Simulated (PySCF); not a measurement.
# C₃H₉AlCl₃P (SMILES C[P+](C)(C)[Al-]([Cl])([Cl])[Cl]): what the fields show

```csv
atom,x (Å),y (Å),z (Å)
C,-1.2011,1.2665,1.0307
P,0.0221,0.0151,0.5403
C,-0.8433,-1.1813,-0.5192
C,0.5041,-0.8719,2.0516
Al,1.8996,0.9999,-0.5652
Cl,0.9598,1.8882,-2.2556
Cl,2.6046,2.3537,0.9171
Cl,3.0756,-0.7376,-0.9248
H,-0.7086,1.9859,1.7011
H,-1.5229,1.8064,0.1282
H,-2.0717,0.8194,1.5324
H,-1.7179,-1.6175,-0.0149
H,-0.1349,-1.9751,-0.7973
H,-1.1575,-0.6654,-1.4382
H,1.0045,-0.1616,2.7259
H,-0.3616,-1.3238,2.5575
H,1.2296,-1.6520,1.7779
```

Geometry: PBE0-D3(BJ)/def2-SVP.

The calculation used PySCF, CAM-B3LYP/def2-SVPD, SCF density, gas phase.

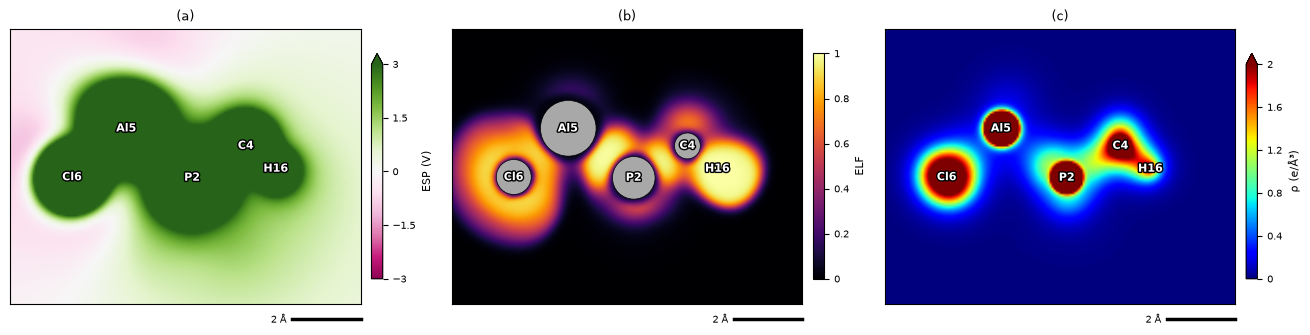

Figure 1. (a) molecular electrostatic potential; (b) ELF; (c) electron density on the plane of atoms P2, C4 and H16. Grey discs cover the atomic cores in the ELF map.

Question: Interpret the plot.

Answer: Atoms in the plane: P, C, Al, Cl and H.
C–P (1.82 Å): ρ at the midpoint is about 1.2 e/Å³; the ELF peaks at about 0.95 between the atoms: localised, covalent bonding.
Al–Cl (2.13 Å): ρ is about 0.67 e/Å³ halfway; the ELF peaks at about 0.90 in the valence shell of Cl, 0.9 Å from its nucleus, and is about 0.85 at the midpoint.
Al–P (2.39 Å): the density is about 0.57 e/Å³ at the midpoint; the ELF peaks at about 1 between the atoms; a covalent bond.
C–H (1.10 Å): ρ at the midpoint is about 1.9 e/Å³; the ELF climbs to about 1 towards the hydrogen, as it does in any bond to H (a covalent bond by its length).
The ELF also peaks beside Cl6, away from the bonds: lone-pair regions.
In this plane, outside the dense part of the molecule, the potential is most negative (−1.0 V) near Cl6.

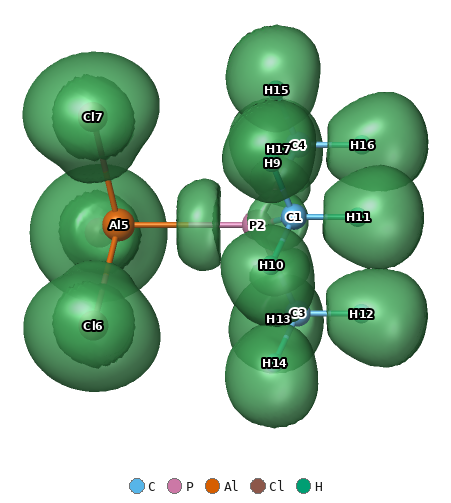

Figure 2. Isosurface of the electron localisation function at 0.8 (green), seen from one side. Only the valence region is drawn (cores and ρ < 0.01 e/Å³ removed).

Question: What do the ELF domains correspond to?

Answer: The surface consists of one region between bonded Al–P atoms (shared pairs), three regions between bonded C–P atoms (shared pairs), nine regions around hydrogen nuclei and three regions on Cl in which the atom's valence shell and bonds are merged.

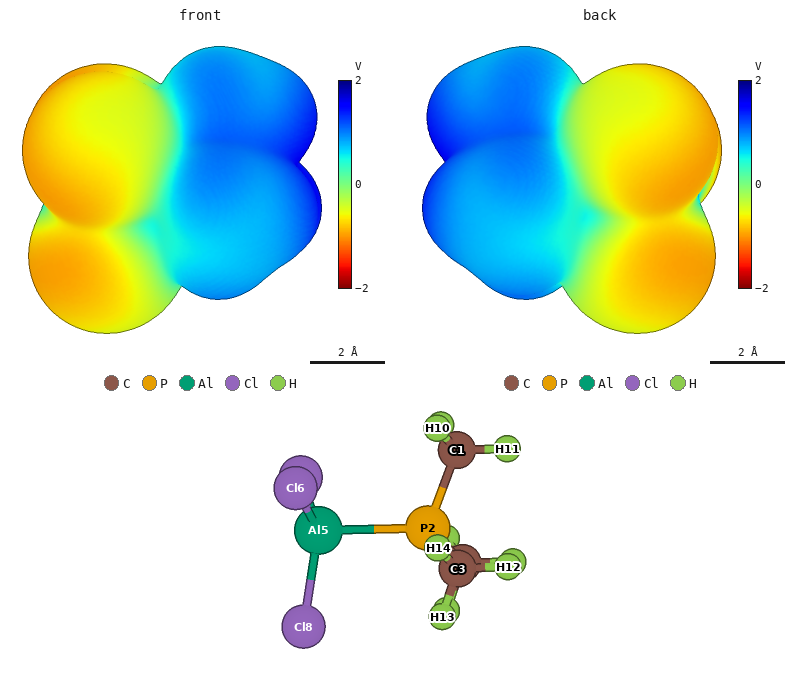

Figure 3. The electrostatic potential painted on the density surface at 0.001 e/bohr³, seen from the front and from behind; red is negative and blue positive. The bare structure is drawn below in the same view.

Question: Where is the surface potential most negative and most positive?

Answer: The most negative region (about −1.0 V, or −23 kcal/mol for a unit charge) lies over Cl6, Cl7 and Cl8, the most positive (about +1.5 V, or +35 kcal/mol for a unit charge) over P2, H11, H12 and H16.

Cost: the TDDFT CAM-B3LYP/def2-SVPD run behind this (17 atoms in its input) needed 82 s (wall time) on one thread of Arm Neoverse V2, with a peak memory of 1.4 GiB. The host was shared, so the time is rough.
